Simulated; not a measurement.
# GeSe seen along its three axes

GeSe in the hexagonal space group P6₃/mmc, a = 3.840 Å and c = 6.883 Å. This is the relaxed structure, by PBEsol.

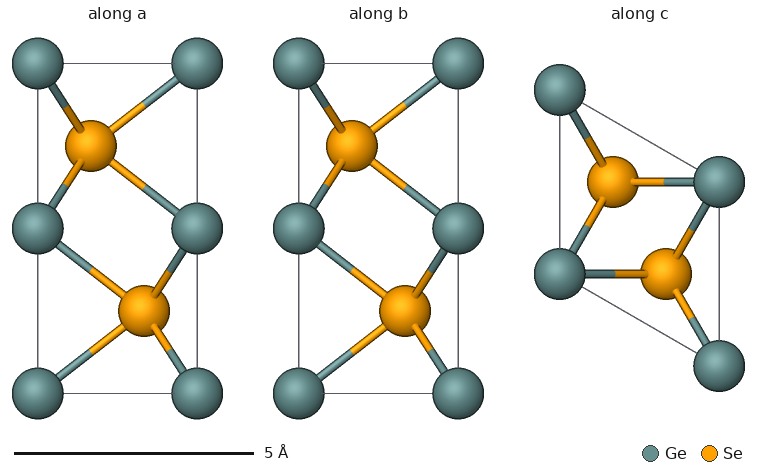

Down c the outline of the cell is a rhombus with angles of 60° and 120°, 3.84 Å on a side. The other two views show the cell's height c = 6.88 Å.

Atoms that lie behind one another merge in such a view: the 14 balls drawn show at 8 places down a, 8 places down b and 6 places down c.

The structure was constructed for the calculation and doesn't come from an experiment.

Measured cost: 25 s on 4 threads of Arm Neoverse N1, shared host (cell relaxation, PBEsol, GeSe, 4 atoms, k-mesh 12×12×6, cutoff 420 eV).
